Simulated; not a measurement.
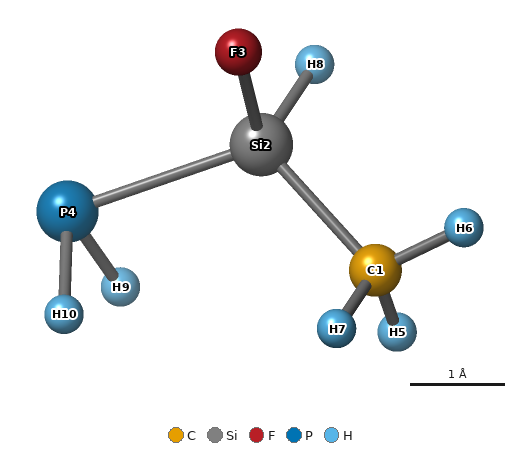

The structure as given in the input (ball-and-stick view, seen at a tilt; atoms are numbered from 1 in the order of the input). Bond lengths as drawn: C–H 1.10 Å, C–Si 1.88 Å, F–Si 1.66 Å, H–P 1.44 Å, H–Si 1.50 Å and P–Si 2.28 Å.

## CH6FPSi: nudged elastic band

- system: CH6FPSi
- method: RKS B3LYP/cc-pVDZ

It belongs to a series of runs on one base structure; here: band between the two ends. Figures and captions count atoms from 1; the log counts them from 0 in places.

Log
```
Engine: dft, x86_64-unknown-linux-gnu
Functional definition: B3LYP
  parameter a0 = 0.2
  parameter ax = 0.72
  parameter ac = 0.81
  exchange = (1 - a0 - ax)*slater_x + ax*b88_x + a0*exact_x
  correlation = (1 - ac)*vwn_rpa_c + ac*lyp_c
1017 factors; integrals over basis functions are off by at most 4.1e-4 eV
mean field evaluation 1: about -21015.3581 eV, gradient 5.1e1 eV
mean field evaluation 2: about -21011.5754 eV, gradient 6.6e1 eV
mean field evaluation 4: about -21021.0283 eV, gradient 3.0e0 eV
mean field evaluation 8: about -21021.0611 eV, gradient 2.3e-2 eV
mean field -21021.06109200 eV, -772.5097465439 hartree, gradient 5.5e-5 eV, S^2 0.000000; 0 other end points of the search recorded, 0 dependent functions left out
the calculation of the forces begins
reference -21021.06134184 eV, -772.5097557254 hartree; 25, 25 occupied and 69, 69 virtual orbitals, 1017 factors
1017 factors; integrals over basis functions are off by at most 4.3e-4 eV
mean field evaluation 16: about -21011.6623 eV, gradient 6.6e1 eV
mean field -21021.09192485 eV, -772.5108796305 hartree, gradient 6.2e-5 eV, S^2 0.000000; 0 other end points of the search recorded, 0 dependent functions left out
[... from here on the field's lines of each further geometry are left out, up to the last ...]
NEB iter   1: max|band force component| = 2.448e1 eV/Å  barrier→ = 5.8691 eV  barrier← = 5.9000 eV  Δτ_max = 0.2000 Å  (219 SCF iters)
NEB iter   2: max|band force component| = 8.456e0 eV/Å  barrier→ = 1.8594 eV  barrier← = 1.8902 eV  Δτ_max = 0.2000 Å  (194 SCF iters)
NEB iter   3: max|band force component| = 4.375e0 eV/Å  barrier→ = 1.1339 eV  barrier← = 1.1648 eV  Δτ_max = 0.1985 Å  (191 SCF iters)
NEB iter   4: max|band force component| = 1.439e0 eV/Å  barrier→ = 0.8950 eV  barrier← = 0.9258 eV  Δτ_max = 0.1874 Å  (190 SCF iters)
NEB iter   5: max|band force component| = 5.184e-1 eV/Å  barrier→ = 0.9038 eV  barrier← = 0.9346 eV  Δτ_max = 0.1507 Å  (196 SCF iters)
NEB iter   6: max|band force component| = 9.505e-1 eV/Å  barrier→ = 0.8337 eV  barrier← = 0.8645 eV  CI = image 3  Δτ_max = 0.1992 Å  (193 SCF iters)
NEB iter   7: max|band force component| = 7.236e-1 eV/Å  barrier→ = 0.9165 eV  barrier← = 0.9473 eV  CI = image 3  Δτ_max = 0.2000 Å  (189 SCF iters)
NEB iter   8: max|band force component| = 4.261e-1 eV/Å  barrier→ = 0.9622 eV  barrier← = 0.9931 eV  CI = image 3  Δτ_max = 0.1998 Å  (189 SCF iters)
NEB iter   9: max|band force component| = 3.279e-1 eV/Å  barrier→ = 0.9600 eV  barrier← = 0.9908 eV  CI = image 3  Δτ_max = 0.1675 Å  (191 SCF iters)
NEB iter  10: max|band force component| = 2.044e-1 eV/Å  barrier→ = 0.9541 eV  barrier← = 0.9850 eV  CI = image 3  Δτ_max = 0.1121 Å  (194 SCF iters)
NEB iter  11: max|band force component| = 1.718e-1 eV/Å  barrier→ = 0.9519 eV  barrier← = 0.9828 eV  CI = image 3  Δτ_max = 0.0439 Å  (196 SCF iters)
NEB iter  12: max|band force component| = 5.959e-2 eV/Å  barrier→ = 0.9515 eV  barrier← = 0.9823 eV  CI = image 3  Δτ_max = 0.0320 Å  (196 SCF iters)
NEB iter  13: max|band force component| = 5.264e-2 eV/Å  barrier→ = 0.9513 eV  barrier← = 0.9822 eV  CI = image 3  Δτ_max = 0.0183 Å  (167 SCF iters)
the calculation of the forces begins
reference -21021.07440407 eV, -772.5102357537 hartree; 25, 25 occupied and 69, 69 virtual orbitals, 1017 factors
1017 factors; integrals over basis functions are off by at most 4.5e-4 eV
mean field -21020.10988202 eV, -772.4747902220 hartree, gradient 1.1e-5 eV, S^2 0.000000; 1 other end points of the search recorded, 0 dependent functions left out
the calculation of the forces begins
reference -21020.11012746 eV, -772.4747992417 hartree; 25, 25 occupied and 69, 69 virtual orbitals, 1017 factors
NEB iter  14: max|band force component| = 2.391e-2 eV/Å  barrier→ = 0.9512 eV  barrier← = 0.9820 eV  CI = image 3  Δτ_max = 0.0000 Å  (332 SCF iters)
```

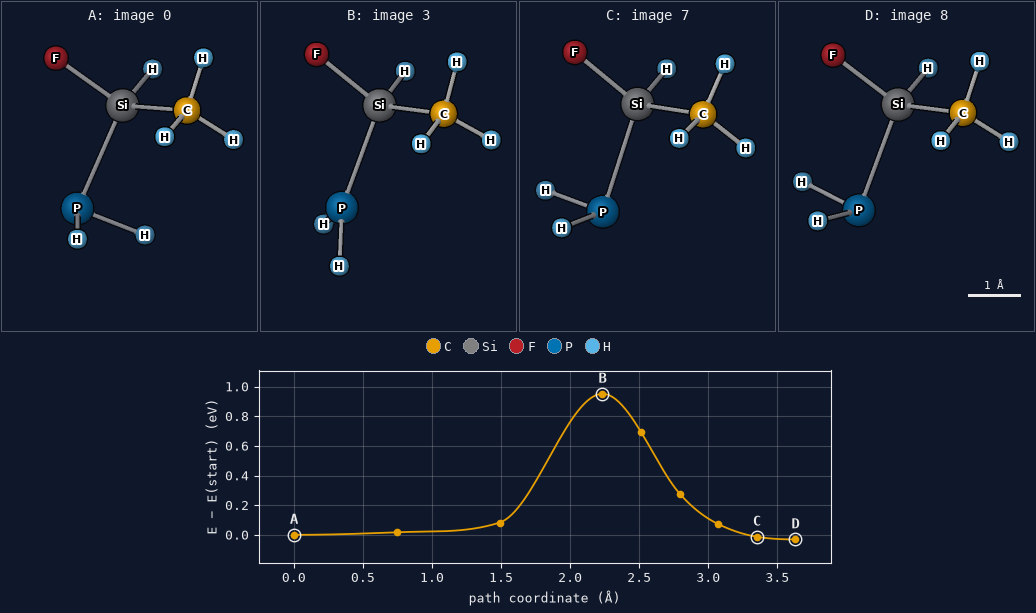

Images of the last band (counted from 0; ball-and-stick, seen at a tilt) above the energy along the path; the line is a cubic interpolation that uses the forces. The highest image is number 3, 0.951 eV above the start and 0.982 eV above the end (the climbing image); the end lies 0.031 eV below the start. The path is 3.63 Å long. The band converged in 14 iterations.

```
Total energy: -21020.11012746 eV, -772.4747992417 hartree
Atom 0 at     0.109782     1.506929     0.209132 Å, force     0.006579     0.000865     0.008251 eV/Å
Atom 1 at    -0.413979    -0.250770     0.594987 Å, force    -0.002101    -0.011426    -0.002394 eV/Å
Atom 2 at     0.181840    -0.589943     2.107069 Å, force    -0.000872    -0.001220    -0.000585 eV/Å
Atom 3 at     0.322339    -1.630530    -0.940415 Å, force     0.006116    -0.002367     0.000917 eV/Å
Atom 4 at    -0.378086     1.870827    -0.707772 Å, force    -0.003791    -0.000052    -0.002660 eV/Å
Atom 5 at    -0.161239     2.167293     1.049004 Å, force     0.000806     0.002506    -0.000774 eV/Å
Atom 6 at     1.201772     1.562693     0.072011 Å, force    -0.000736     0.002936    -0.005887 eV/Å
Atom 7 at    -1.880636    -0.495543     0.683910 Å, force    -0.000306     0.001660    -0.002349 eV/Å
Atom 8 at    -0.366484    -2.785507    -1.343422 Å, force    -0.001357     0.005320     0.001913 eV/Å
Atom 9 at     1.467792    -1.406649    -1.721702 Å, force    -0.004338     0.001776     0.003568 eV/Å
Dipole moment:    -0.053259     0.218968    -0.361693 e Å
this run last wrote the band of iteration 14 to [file]
```

The last band as extended XYZ (Å, eV, eV/Å)
```
10
Properties=species:S:1:pos:R:3:forces:R:3 image=0 energy=-21021.06109
C     0.0420    1.3611    0.0942    0.0003  -0.0016  -0.0005
Si   -0.3276   -0.3889    0.6661    0.0029  -0.0020  -0.0038
F     0.4846   -0.6304    2.0932    0.0002  -0.0004   0.0001
P     0.3195   -2.0671   -0.7391   -0.0005   0.0047   0.0025
H    -0.5126    1.5876   -0.8316    0.0005  -0.0008   0.0002
H    -0.2623    2.0877    0.8661   -0.0004   0.0011   0.0000
H     1.1172    1.4940   -0.1056   -0.0003  -0.0004   0.0008
H    -1.7850   -0.5660    0.9539   -0.0021  -0.0002   0.0006
H    -0.4907   -1.5502   -1.8082   -0.0006  -0.0004   0.0003
H     1.4980   -1.3790   -1.1862   -0.0001   0.0000  -0.0002
10
Properties=species:S:1:pos:R:3:forces:R:3 image=1 energy=-21021.04367
C     0.0948    1.3892    0.1303   -0.0014  -0.0050   0.0197
Si   -0.3223   -0.3709    0.6366    0.0046  -0.0033   0.0063
F     0.3370   -0.6029    2.1424    0.0029  -0.0012  -0.0025
P     0.5136   -2.0331   -0.6941   -0.0088   0.0026  -0.0055
H    -0.3828    1.6516   -0.8276   -0.0047  -0.0152  -0.0160
H    -0.2627    2.0931    0.9008   -0.0011  -0.0002  -0.0130
H     1.1837    1.5190    0.0233   -0.0004   0.0002  -0.0073
H    -1.7978   -0.5707    0.7803    0.0044  -0.0036   0.0064
H    -0.6022   -1.9700   -1.5952   -0.0008   0.0278  -0.0070
H     1.3218   -1.1565   -1.4940    0.0054  -0.0021   0.0190
10
Properties=species:S:1:pos:R:3:forces:R:3 image=2 energy=-21020.97819
C     0.1146    1.4651    0.1800    0.0211  -0.0384  -0.0190
Si   -0.3680   -0.3119    0.5625    0.0315  -0.0367  -0.0030
F     0.1714   -0.6053    2.1063   -0.0224  -0.0025  -0.0039
P     0.6550   -1.9569   -0.6702    0.2199  -0.2138   0.1874
H    -0.3758    1.8364   -0.7339    0.0004  -0.0238  -0.0285
H    -0.1859    2.1112    1.0231   -0.0186  -0.0309  -0.0266
H     1.2054    1.5586    0.0550   -0.0009  -0.0005  -0.0165
H    -1.8509   -0.5028    0.6132    0.0157   0.0035  -0.0565
H    -0.4768   -2.4634   -1.3862   -0.0698   0.2085  -0.0250
H     1.1941   -1.1821   -1.7468   -0.1770   0.1346  -0.0083
10
Properties=species:S:1:pos:R:3:forces:R:3 image=3 energy=-21020.10988
C     0.1098    1.5069    0.2091    0.0066   0.0009   0.0083
Si   -0.4140   -0.2508    0.5950   -0.0021  -0.0114  -0.0024
F     0.1818   -0.5899    2.1071   -0.0009  -0.0012  -0.0006
P     0.3223   -1.6305   -0.9404    0.0061  -0.0024   0.0009
H    -0.3781    1.8708   -0.7078   -0.0038  -0.0001  -0.0027
H    -0.1612    2.1673    1.0490    0.0008   0.0025  -0.0008
H     1.2018    1.5627    0.0720   -0.0007   0.0029  -0.0059
H    -1.8806   -0.4955    0.6839   -0.0003   0.0017  -0.0023
H    -0.3665   -2.7855   -1.3434   -0.0014   0.0053   0.0019
H     1.4678   -1.4066   -1.7217   -0.0043   0.0018   0.0036
10
Properties=species:S:1:pos:R:3:forces:R:3 image=4 energy=-21020.36806
C     0.1150    1.5031    0.2018    0.0194  -0.0414   0.0136
Si   -0.4022   -0.2588    0.6057    0.0809  -0.0831   0.0665
F     0.1826   -0.5882    2.1221    0.0623  -0.0648   0.0559
P     0.1975   -1.5222   -1.1028   -0.6915   0.6638  -0.9870
H    -0.3697    1.8624   -0.7190   -0.0079  -0.0279   0.0151
H    -0.1590    2.1709    1.0348   -0.0056  -0.0146   0.0074
H     1.2075    1.5607    0.0669   -0.0009   0.0111  -0.0004
H    -1.8766   -0.4844    0.6796    0.0488   0.0047  -0.0018
H    -0.3165   -2.8266   -1.2539    0.3005  -0.1903   0.4110
H     1.5045   -1.4681   -1.6323    0.1939  -0.2574   0.4196
10
Properties=species:S:1:pos:R:3:forces:R:3 image=5 energy=-21020.78322
C     0.1039    1.5017    0.1973    0.0112  -0.0299   0.0192
Si   -0.3911   -0.2706    0.5897    0.0266  -0.0527  -0.0635
F     0.2150   -0.6136    2.0975    0.1019  -0.1614  -0.1237
P     0.1087   -1.4495   -1.2725   -0.4016   0.3237  -0.7407
H    -0.3856    1.8516   -0.7255   -0.0067  -0.0152   0.0168
H    -0.1775    2.1722    1.0250   -0.0141  -0.0108   0.0123
H     1.1953    1.5722    0.0577   -0.0033   0.0120   0.0040
H    -1.8672   -0.4856    0.6902    0.0219   0.0433   0.0229
H    -0.2327   -2.8282   -1.1385    0.2648   0.0409   0.4102
H     1.5142   -1.5015   -1.5180   -0.0008  -0.1498   0.4426
10
Properties=species:S:1:pos:R:3:forces:R:3 image=6 energy=-21020.98874
C     0.0851    1.5067    0.1906    0.0031  -0.0117   0.0011
Si   -0.3912   -0.2771    0.5378   -0.0244  -0.0084  -0.0809
F     0.2987   -0.6951    1.9911    0.0839  -0.1547  -0.1897
P     0.0633   -1.4350   -1.3773   -0.0695   0.0364  -0.1915
H    -0.4171    1.8559   -0.7261   -0.0025   0.0287   0.0052
H    -0.1999    2.1675    1.0243   -0.0153  -0.0126   0.0155
H     1.1740    1.5917    0.0402   -0.0058   0.0109   0.0028
H    -1.8610   -0.4763    0.7239   -0.0067   0.0483   0.0188
H    -0.1635   -2.7972   -1.0018    0.0776   0.0684   0.2059
H     1.4948   -1.4923   -1.3998   -0.0405  -0.0054   0.2128
10
Properties=species:S:1:pos:R:3:forces:R:3 image=7 energy=-21021.07415
C     0.0665    1.5147    0.1831   -0.0100   0.0160  -0.0025
Si   -0.4001   -0.2799    0.4757   -0.0157   0.0012  -0.0502
F     0.3891   -0.7945    1.8430    0.0404  -0.0723  -0.0773
P     0.0463   -1.4603   -1.4240    0.0033   0.0096  -0.0422
H    -0.4509    1.8923   -0.7145    0.0004   0.0235   0.0074
H    -0.2149    2.1474    1.0403   -0.0046  -0.0197   0.0083
H     1.1522    1.6139    0.0219    0.0008   0.0038  -0.0019
H    -1.8582   -0.4561    0.7537   -0.0098   0.0240   0.0045
H    -0.1222   -2.7706   -0.8737    0.0101   0.0025   0.0880
H     1.4753   -1.4582   -1.3028   -0.0149   0.0114   0.0659
10
Properties=species:S:1:pos:R:3:forces:R:3 image=8 energy=-21021.09193
C     0.0517    1.5273    0.1761    0.0016   0.0105   0.0122
Si   -0.4055   -0.2774    0.4169   -0.0085  -0.0069  -0.0056
F     0.4251   -0.8479    1.7367    0.0027   0.0037   0.0032
P     0.0624   -1.5045   -1.4432   -0.0032   0.0032  -0.0006
H    -0.5455    1.9682   -0.6393    0.0009  -0.0034  -0.0034
H    -0.1483    2.0982    1.0979   -0.0009  -0.0044  -0.0042
H     1.1184    1.6407   -0.0753    0.0007  -0.0037  -0.0009
H    -1.8592   -0.4382    0.7314    0.0075   0.0010  -0.0026
H    -0.0970   -2.7581   -0.7658   -0.0006  -0.0035   0.0017
H     1.4811   -1.4593   -1.2325   -0.0002   0.0035   0.0003
```

This output came from the following input.

The input
```yaml
crystal:
  periodic: [false, false, false]
  atoms:
    - { symbol: C, position_ang: [0.041953, 1.361103, 0.094209] }
    - { symbol: Si, position_ang: [-0.327579, -0.388856, 0.666117] }
    - { symbol: F, position_ang: [0.484558, -0.630416, 2.093157] }
    - { symbol: P, position_ang: [0.319539, -2.067065, -0.739066] }
    - { symbol: H, position_ang: [-0.512644, 1.587616, -0.831593] }
    - { symbol: H, position_ang: [-0.262316, 2.08766, 0.866081] }
    - { symbol: H, position_ang: [1.117232, 1.493997, -0.105578] }
    - { symbol: H, position_ang: [-1.785009, -0.565957, 0.953892] }
    - { symbol: H, position_ang: [-0.490658, -1.550241, -1.808173] }
    - { symbol: H, position_ang: [1.498025, -1.379042, -1.186246] }
basis:
  gaussian: { orbitals: cc-pVDZ }
hamiltonian:
  xc: b3lyp
neb:
  order_check: false
  images: 7
  f_tol: 0.05
  max_iterations: 60
  final_atoms:
    - { symbol: C, position_ang: [0.05170744, 1.5273134, 0.17613574] }
    - { symbol: Si, position_ang: [-0.40551398, -0.27744473, 0.41687204] }
    - { symbol: F, position_ang: [0.42507658, -0.84790178, 1.73665436] }
    - { symbol: P, position_ang: [0.0624024, -1.50451956, -1.44324445] }
    - { symbol: H, position_ang: [-0.54553472, 1.96820131, -0.63928457] }
    - { symbol: H, position_ang: [-0.14833484, 2.09815799, 1.09793227] }
    - { symbol: H, position_ang: [1.11844679, 1.64065712, -0.07531889] }
    - { symbol: H, position_ang: [-1.85916695, -0.43823318, 0.7313719] }
    - { symbol: H, position_ang: [-0.09704858, -2.75814614, -0.7657918] }
    - { symbol: H, position_ang: [1.48106686, -1.45928542, -1.2325266] }
  initial_path:
    images:
      - { positions_ang: [[0.041953, 1.361103, 0.094209], [-0.327579, -0.388856, 0.666117], [0.484558, -0.630416, 2.093157], [0.319539, -2.067065, -0.739066], [-0.512644, 1.587616, -0.831593], [-0.262316, 2.08766, 0.866081], [1.117232, 1.493997, -0.105578], [-1.785009, -0.565957, 0.953892], [-0.490658, -1.550241, -1.808173], [1.498025, -1.379042, -1.186246]] }
      - { positions_ang: [[0.0414176, 1.36264395, 0.10246452], [-0.32056966, -0.37881729, 0.64733802], [0.50261678, -0.6427899, 2.03753593], [0.34400861, -1.96502327, -0.82068989], [-0.53062439, 1.611049, -0.82051647], [-0.27380599, 2.09172019, 0.88137007], [1.10593516, 1.52172181, -0.10228987], [-1.76117854, -0.56835755, 0.93696354], [-0.57406784, -1.59821595, -1.78967198], [1.54936926, -1.48513199, -1.06970388]] }
      - { positions_ang: [[0.0408822, 1.36418491, 0.11072004], [-0.31356032, -0.36877857, 0.62855905], [0.52067556, -0.6551638, 1.98191486], [0.36847823, -1.86298155, -0.90231378], [-0.54860478, 1.63448199, -0.80943995], [-0.28529597, 2.09578038, 0.89665915], [1.09463832, 1.54944662, -0.09900174], [-1.73734807, -0.57075811, 0.92003508], [-0.65747767, -1.64619089, -1.77117095], [1.60071351, -1.59122198, -0.95316177]] }
      - { positions_ang: [[0.0403468, 1.36572586, 0.11897557], [-0.30655097, -0.35873986, 0.60978007], [0.53873434, -0.66753771, 1.9262938], [0.39294784, -1.76093982, -0.98393767], [-0.56658518, 1.65791499, -0.79836342], [-0.29678596, 2.09984058, 0.91194822], [1.08334147, 1.57717144, -0.09571361], [-1.71351761, -0.57315866, 0.90310662], [-0.74088751, -1.69416584, -1.75266993], [1.65205777, -1.69731197, -0.83661965]] }
      - { positions_ang: [[0.0398114, 1.36726681, 0.12723109], [-0.29954163, -0.34870115, 0.5910011], [0.55679312, -0.67991161, 1.87067273], [0.41741745, -1.65889809, -1.06556156], [-0.58456557, 1.68134799, -0.78728689], [-0.30827595, 2.10390077, 0.9272373], [1.07204463, 1.60489625, -0.09242548], [-1.68968714, -0.57555921, 0.88617816], [-0.82429735, -1.74214079, -1.7341689], [1.70340203, -1.80340196, -0.72007753]] }
      - { positions_ang: [[0.04278541, 1.40727846, 0.13945725], [-0.32603472, -0.33088705, 0.54746883], [0.52386399, -0.72190915, 1.83716814], [0.32866369, -1.62030346, -1.15998228], [-0.57480786, 1.75306132, -0.75028631], [-0.26829067, 2.10246507, 0.96991104], [1.08364517, 1.61383646, -0.08814883], [-1.7320571, -0.54122771, 0.8474766], [-0.64248515, -1.99614213, -1.49207463], [1.64781824, -1.71737283, -0.8481898]] }
      - { positions_ang: [[0.04575942, 1.44729011, 0.15168341], [-0.3525278, -0.31307294, 0.50393657], [0.49093485, -0.76390669, 1.80366354], [0.23990993, -1.58170883, -1.254403], [-0.56505015, 1.82477465, -0.71328573], [-0.22830539, 2.10102938, 1.01258479], [1.09524571, 1.62277668, -0.08387218], [-1.77442705, -0.5068962, 0.80877503], [-0.46067296, -2.25014346, -1.24998035], [1.59223444, -1.63134369, -0.97630207]] }
      - { positions_ang: [[0.04873343, 1.48730175, 0.16390958], [-0.37902089, -0.29525884, 0.4604043], [0.45800572, -0.80590424, 1.77015895], [0.15115616, -1.5431142, -1.34882373], [-0.55529243, 1.89648798, -0.67628515], [-0.18832012, 2.09959368, 1.05525853], [1.10684625, 1.6317169, -0.07959553], [-1.816797, -0.47256469, 0.77007347], [-0.27886077, -2.5041448, -1.00788608], [1.53665065, -1.54531455, -1.10441434]] }
      - { positions_ang: [[0.05170744, 1.5273134, 0.17613574], [-0.40551398, -0.27744473, 0.41687204], [0.42507658, -0.84790178, 1.73665436], [0.0624024, -1.50451956, -1.44324445], [-0.54553472, 1.96820131, -0.63928457], [-0.14833484, 2.09815799, 1.09793227], [1.11844679, 1.64065712, -0.07531889], [-1.85916695, -0.43823318, 0.7313719], [-0.09704858, -2.75814614, -0.7657918], [1.48106686, -1.45928542, -1.2325266]] }
```

Command:
```bash
dft run input.yaml --threads 1 --pin off --max-ram 2048MiB --backend cpu --events-out ev --progress --plain --runs-dir out
```

Results in brief

| quantity | value |
| --- | --- |
| outcome | converged |
| highest image above the start | 0.951 eV |
| highest image above the end | 0.982 eV |
| hardware | 1 thread of an x86-64 CPU, shared host |
| wall time | 5.3 min |
| peak memory | 0.23 GiB |

Notes

Whether the highest image is a saddle point, and of what order, was not checked.
